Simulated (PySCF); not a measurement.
# Geometry relaxation of CH10O3Si3

CH10O3Si3, SMILES [SiH3]OC(O[SiH3])O[SiH3], computed with PBE0-D3(BJ)/def2-SVP geometry optimisation, gas phase (PySCF 2.14.0).

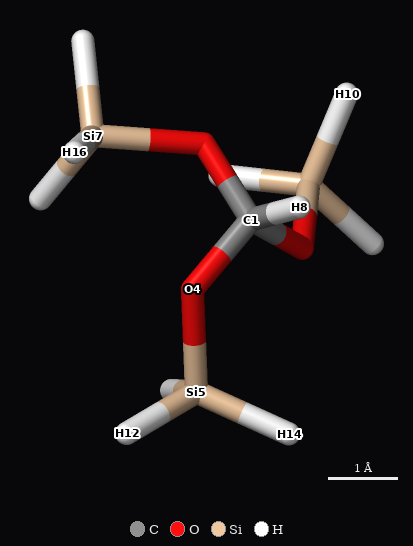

*The starting structure (stick view, seen at a tilt; atoms are numbered from 1 in the order of the input).*

Summary

- outcome: converged
- total energy: −1137.229731 hartree
- dipole moment: 0.46 D
- point group: C3
- hardware: 1 CPU thread, shared host
- wall time: 3.2 min
- peak memory: 0.81 GiB

Input file
```
{"job": {"xc": "PBE0", "basis": "def2-SVP", "d3": "d3bj", "grid": 2, "kind": "geom", "shake": 0.01}, "charge": 0, "multiplicity": 1}
C      0.240908     0.217205     0.910258
O     -1.126275    -0.000306     0.845528
Si    -1.730934    -1.505427     0.553110
O      0.597434     1.285159     0.090757
Si    -0.578093     2.156850    -0.709184
O      0.923240    -0.873234     0.581810
Si     2.129156    -0.845534    -0.546412
H      0.491041     0.528049     1.946341
H     -3.122311    -1.145874     0.687265
H     -1.259222    -2.434099     1.603408
H     -1.356900    -1.994875    -0.759442
H      0.352861     3.106341    -1.312610
H     -1.336387     1.370405    -1.687339
H     -1.511971     2.783598     0.260576
H      1.600488    -0.536178    -1.878407
H      3.161704     0.116573    -0.150209
H      2.515749    -2.228852    -0.415362
```

The first line tells a small driver script what to run in PySCF; the rest is the geometry in Å.

Launched with:
```bash
OMP_NUM_THREADS=1 python <driver script> task.json out
```

What the program printed
```
step   0  E = -1137.21477969  max force = 0.039535
step   1  E = -1137.22925775  max force = 0.007860
step   2  E = -1137.22956838  max force = 0.001533
step   3  E = -1137.22962482  max force = 0.001238
step   4  E = -1137.22967295  max force = 0.001217
step   5  E = -1137.22971341  max force = 0.001125
step   6  E = -1137.22972683  max force = 0.000789
step   7  E = -1137.22973128  max force = 0.000404
optimisation converged
```

Trajectory as extended XYZ (Å, eV, eV/Å), 8 frames, from step=0 to step=7
```
17
Properties=species:S:1:pos:R:3:forces:R:3 step=0 energy=-30945.19036
C     0.2409    0.2172    0.9103   -0.5704   2.0330   1.4474
O    -1.1263   -0.0003    0.8455    0.8639   1.2378  -0.0353
Si   -1.7309   -1.5054    0.5531    0.0494  -0.5647   0.5120
O     0.5974    1.2852    0.0908    0.1335  -0.8556   0.2534
Si   -0.5781    2.1568   -0.7092   -0.1083   0.3366   0.3165
O     0.9232   -0.8732    0.5818   -0.2273  -1.3577   0.3232
Si    2.1292   -0.8455   -0.5464    0.3210   0.2922  -0.4426
H     0.4910    0.5281    1.9463   -0.0774  -0.1309   0.0488
H    -3.1223   -1.1459    0.6873   -1.0535  -0.2770  -0.0784
H    -1.2592   -2.4341    1.6034   -0.0907  -0.2705   0.1094
H    -1.3569   -1.9949   -0.7594    0.0402  -0.3579  -0.7742
H     0.3529    3.1063   -1.3126   -0.0489   0.6177  -0.5284
H    -1.3364    1.3704   -1.6873   -0.1891  -0.2032  -0.4056
H    -1.5120    2.7836    0.2606   -0.0667   0.1506  -0.0324
H     1.6005   -0.5362   -1.8784   -0.0423   0.0321  -0.5088
H     3.1617    0.1166   -0.1502    0.4473   0.1661   0.0277
H     2.5158   -2.2288   -0.4154    0.6194  -0.8487  -0.2328
17
Properties=species:S:1:pos:R:3:forces:R:3 step=1 energy=-30945.58433
C     0.2463    0.2600    0.9863   -0.0646  -0.0140  -0.4042
O    -1.1164    0.0284    0.8946   -0.1326  -0.1667   0.0191
Si   -1.7761   -1.5092    0.5864    0.2153   0.1977   0.0726
O     0.5952    1.3035    0.1439   -0.1499   0.1997  -0.0828
Si   -0.5675    2.2161   -0.7002    0.1520  -0.1355   0.1074
O     0.9382   -0.8775    0.6174    0.1938  -0.1620  -0.0539
Si    2.1721   -0.8860   -0.5538   -0.2231   0.1324   0.2089
H     0.5027    0.5295    2.0228    0.0352   0.0190   0.1564
H    -3.2426   -1.2861    0.6551   -0.0436   0.0495   0.0188
H    -1.3562   -2.4831    1.6325   -0.0101  -0.0030  -0.0225
H    -1.4235   -2.0058   -0.7717    0.0248  -0.0218  -0.0349
H     0.2468    3.2384   -1.4148    0.0158  -0.0287   0.0283
H    -1.3072    1.3986   -1.7051   -0.0021  -0.0034   0.0269
H    -1.5103    2.8857    0.2383   -0.0026  -0.0165  -0.0143
H     1.6500   -0.5769   -1.9149    0.0069   0.0212  -0.0070
H     3.2681    0.0476   -0.1733   -0.0059   0.0079  -0.0328
H     2.6707   -2.2837   -0.5244   -0.0093  -0.0758   0.0138
17
Properties=species:S:1:pos:R:3:forces:R:3 step=2 energy=-30945.59278
C     0.2469    0.2640    0.9900   -0.0255   0.0661   0.0057
O    -1.1151    0.0354    0.9019   -0.0498  -0.0294   0.0024
Si   -1.7583   -1.4988    0.5788    0.0356   0.0479   0.0010
O     0.5990    1.3084    0.1510   -0.0262  -0.0092   0.0077
Si   -0.5618    2.2021   -0.7011    0.0381  -0.0231   0.0064
O     0.9344   -0.8801    0.6326    0.0788  -0.0509  -0.0201
Si    2.1505   -0.8830   -0.5470   -0.0438   0.0076   0.0311
H     0.5029    0.5332    2.0320    0.0088   0.0024  -0.0049
H    -3.2267   -1.2721    0.6551   -0.0046   0.0046   0.0008
H    -1.3358   -2.4848    1.6110   -0.0071  -0.0078  -0.0086
H    -1.4036   -1.9789   -0.7872    0.0060  -0.0088   0.0005
H     0.2555    3.2260   -1.4071    0.0042  -0.0011   0.0011
H    -1.2839    1.3716   -1.7068   -0.0095  -0.0036   0.0044
H    -1.5212    2.8635    0.2250   -0.0058  -0.0008  -0.0072
H     1.6123   -0.5735   -1.9022    0.0077   0.0114  -0.0048
H     3.2508    0.0529   -0.1870   -0.0007   0.0012  -0.0127
H     2.6444   -2.2862   -0.5195   -0.0062  -0.0064  -0.0028
17
Properties=species:S:1:pos:R:3:forces:R:3 step=3 energy=-30945.59431
C     0.2489    0.2674    1.0111   -0.0121   0.0256  -0.0288
O    -1.1133    0.0399    0.9188    0.0008   0.0203   0.0520
Si   -1.7492   -1.4900    0.5734   -0.0241  -0.0180  -0.0223
O     0.6034    1.3070    0.1689    0.0178   0.0223   0.0421
Si   -0.5516    2.1835   -0.7045   -0.0098   0.0172  -0.0280
O     0.9361   -0.8775    0.6517    0.0266  -0.0422   0.0637
Si    2.1313   -0.8740   -0.5460    0.0119  -0.0117  -0.0345
H     0.5062    0.5381    2.0531   -0.0122  -0.0126  -0.0310
H    -3.2187   -1.2629    0.6424    0.0057  -0.0051  -0.0047
H    -1.3360   -2.4916    1.5939   -0.0023  -0.0029   0.0009
H    -1.3836   -1.9543   -0.7958    0.0006  -0.0007   0.0057
H     0.2700    3.2017   -1.4134   -0.0005   0.0010  -0.0048
H    -1.2603    1.3361   -1.7058   -0.0045  -0.0024  -0.0011
H    -1.5259    2.8510    0.2011   -0.0018   0.0033  -0.0023
H     1.5724   -0.5558   -1.8912    0.0043   0.0014  -0.0033
H     3.2384    0.0603   -0.2046    0.0043  -0.0040  -0.0002
H     2.6224   -2.2792   -0.5337   -0.0049   0.0084  -0.0035
17
Properties=species:S:1:pos:R:3:forces:R:3 step=4 energy=-30945.59562
C     0.2509    0.2735    1.0328   -0.0060  -0.0043  -0.0016
O    -1.1114    0.0428    0.9421    0.0463   0.0401   0.0361
Si   -1.7401   -1.4825    0.5679   -0.0468  -0.0479  -0.0275
O     0.6052    1.3135    0.1909    0.0196  -0.0134   0.0444
Si   -0.5425    2.1710   -0.7095   -0.0280   0.0272  -0.0379
O     0.9419   -0.8725    0.6768   -0.0215   0.0233   0.0583
Si    2.1127   -0.8705   -0.5441    0.0371  -0.0250  -0.0626
H     0.5075    0.5449    2.0741   -0.0098  -0.0065  -0.0192
H    -3.2105   -1.2593    0.6314    0.0083  -0.0063  -0.0070
H    -1.3329   -2.5034    1.5713    0.0004   0.0037   0.0073
H    -1.3643   -1.9238   -0.8064    0.0000   0.0046   0.0030
H     0.2834    3.1850   -1.4193   -0.0034  -0.0008  -0.0058
H    -1.2322    1.3050   -1.7086    0.0009  -0.0029  -0.0009
H    -1.5364    2.8434    0.1708    0.0038   0.0032   0.0033
H     1.5306   -0.5504   -1.8795   -0.0037  -0.0012   0.0025
H     3.2302    0.0606   -0.2293    0.0037  -0.0043   0.0105
H     2.5983   -2.2777   -0.5420   -0.0008   0.0105  -0.0029
17
Properties=species:S:1:pos:R:3:forces:R:3 step=5 energy=-30945.59672
C     0.2556    0.2833    1.0624   -0.0083  -0.0459  -0.0328
O    -1.1058    0.0477    0.9714    0.0243   0.0204   0.0294
Si   -1.7280   -1.4712    0.5579   -0.0256  -0.0367  -0.0170
O     0.6070    1.3228    0.2190    0.0279  -0.0004   0.0251
Si   -0.5343    2.1544   -0.7147   -0.0264   0.0046  -0.0160
O     0.9514   -0.8627    0.7095   -0.0224   0.0579   0.0338
Si    2.0907   -0.8689   -0.5423    0.0232  -0.0148  -0.0415
H     0.5103    0.5563    2.1027   -0.0011   0.0026   0.0007
H    -3.1993   -1.2517    0.6040    0.0039  -0.0010  -0.0053
H    -1.3342   -2.5136    1.5446    0.0001   0.0073   0.0081
H    -1.3310   -1.8835   -0.8195   -0.0019   0.0052  -0.0001
H     0.2937    3.1579   -1.4366   -0.0015  -0.0021  -0.0043
H    -1.2062    1.2603   -1.7016    0.0041   0.0016  -0.0027
H    -1.5450    2.8384    0.1370    0.0064   0.0042   0.0048
H     1.4775   -0.5427   -1.8626   -0.0061  -0.0033   0.0060
H     3.2241    0.0527   -0.2578    0.0015  -0.0039   0.0123
H     2.5640   -2.2798   -0.5541    0.0019   0.0043  -0.0005
17
Properties=species:S:1:pos:R:3:forces:R:3 step=6 energy=-30945.59709
C     0.2570    0.2859    1.0689    0.0103  -0.0406  -0.0093
O    -1.1042    0.0478    0.9793    0.0154  -0.0004   0.0052
Si   -1.7267   -1.4692    0.5550   -0.0034  -0.0051  -0.0066
O     0.6076    1.3258    0.2257    0.0031   0.0099  -0.0049
Si   -0.5335    2.1508   -0.7156   -0.0080  -0.0060   0.0001
O     0.9564   -0.8583    0.7182   -0.0188   0.0354   0.0047
Si    2.0878   -0.8696   -0.5422   -0.0004  -0.0011  -0.0066
H     0.5110    0.5603    2.1086   -0.0030   0.0035   0.0080
H    -3.1977   -1.2477    0.5902   -0.0003   0.0008  -0.0020
H    -1.3414   -2.5148    1.5416    0.0006   0.0044   0.0041
H    -1.3201   -1.8758   -0.8213   -0.0004   0.0015   0.0001
H     0.2951    3.1468   -1.4470   -0.0002  -0.0007  -0.0025
H    -1.2063    1.2491   -1.6951    0.0022   0.0019  -0.0011
H    -1.5424    2.8437    0.1312    0.0035   0.0016   0.0026
H     1.4655   -0.5412   -1.8576   -0.0025  -0.0023   0.0025
H     3.2261    0.0477   -0.2633    0.0006  -0.0024   0.0051
H     2.5564   -2.2817   -0.5572    0.0013  -0.0006   0.0005
17
Properties=species:S:1:pos:R:3:forces:R:3 step=7 energy=-30945.59721
C     0.2584    0.2875    1.0694    0.0043  -0.0208  -0.0046
O    -1.1024    0.0489    0.9796   -0.0119  -0.0065   0.0029
Si   -1.7253   -1.4675    0.5527    0.0062   0.0076   0.0005
O     0.6081    1.3272    0.2252    0.0055   0.0060  -0.0088
Si   -0.5358    2.1503   -0.7149    0.0008  -0.0070   0.0066
O     0.9577   -0.8563    0.7202    0.0017   0.0157  -0.0048
Si    2.0878   -0.8724   -0.5415   -0.0062   0.0019   0.0072
H     0.5114    0.5631    2.1093    0.0004   0.0035   0.0021
H    -3.1961   -1.2442    0.5800   -0.0012   0.0013  -0.0002
H    -1.3456   -2.5114    1.5432   -0.0006   0.0004   0.0004
H    -1.3124   -1.8752   -0.8213   -0.0005  -0.0012  -0.0001
H     0.2911    3.1422   -1.4540    0.0006  -0.0001  -0.0007
H    -1.2140    1.2468   -1.6888    0.0005   0.0013  -0.0011
H    -1.5388    2.8485    0.1346    0.0006   0.0003  -0.0002
H     1.4645   -0.5434   -1.8561   -0.0001  -0.0005   0.0004
H     3.2291    0.0412   -0.2624   -0.0004  -0.0002  -0.0001
H     2.5526   -2.2857   -0.5558    0.0002  -0.0018   0.0004
```

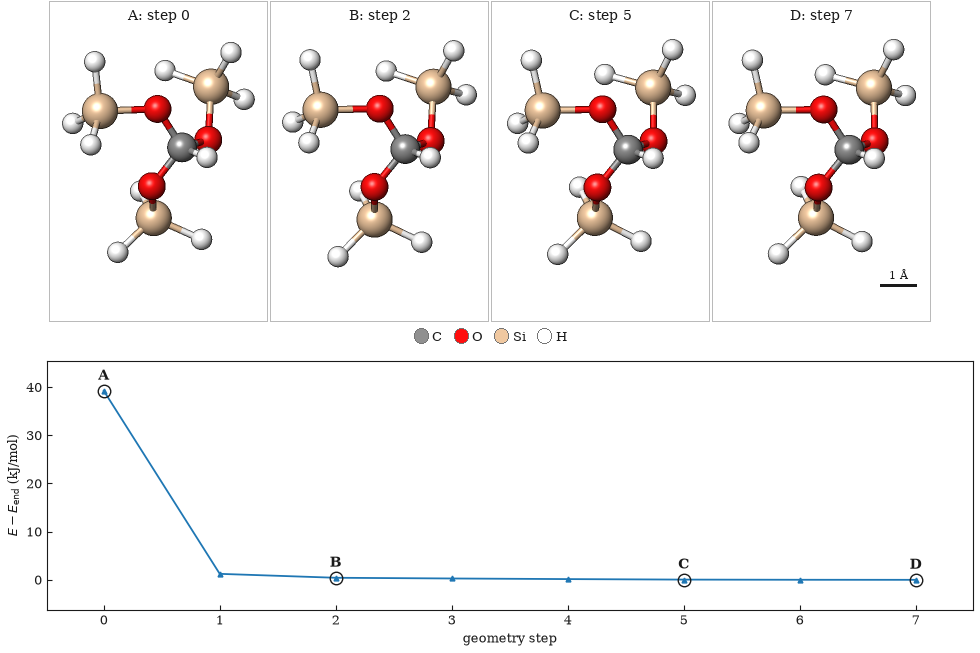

*Frames of the relaxation (ball-and-stick view, seen at a tilt) above the curves, on which the letters mark them (steps are counted from 0).*

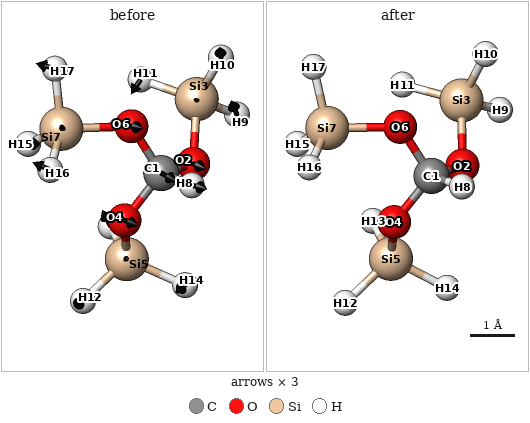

*Before (left) and after (right) the relaxation, at one scale (ball-and-stick view, seen at a tilt). The black arrows give the displacements, magnified 3 times.*

C1 moves most after the best rigid fit: 0.17 Å. Largest moves by element: C 0.17 Å, H 0.17 Å, O 0.15 Å, Si 0.04 Å. Among the contacts that change: C1–O6 1.328 → 1.385 Å, O2–Si3 1.648 → 1.694 Å, Si3–H9 1.443 → 1.488 Å, Si3–H11 1.450 → 1.492 Å. Among the angles that change: O4–Si5–H12 95.1° → 103.0°, O2–Si3–H9 96.3° → 103.0°, O6–Si7–H17 96.8° → 103.0°. After 7 geometry steps the energy has fallen by 39.3 kJ/mol. Largest force component: 2 eV/Å at the start, 0.021 eV/Å at the end. (Atoms are counted from 1 in the order of the input.)

Hardware used: one thread of Intel Xeon Platinum 8259CL. The machine was shared with other jobs.
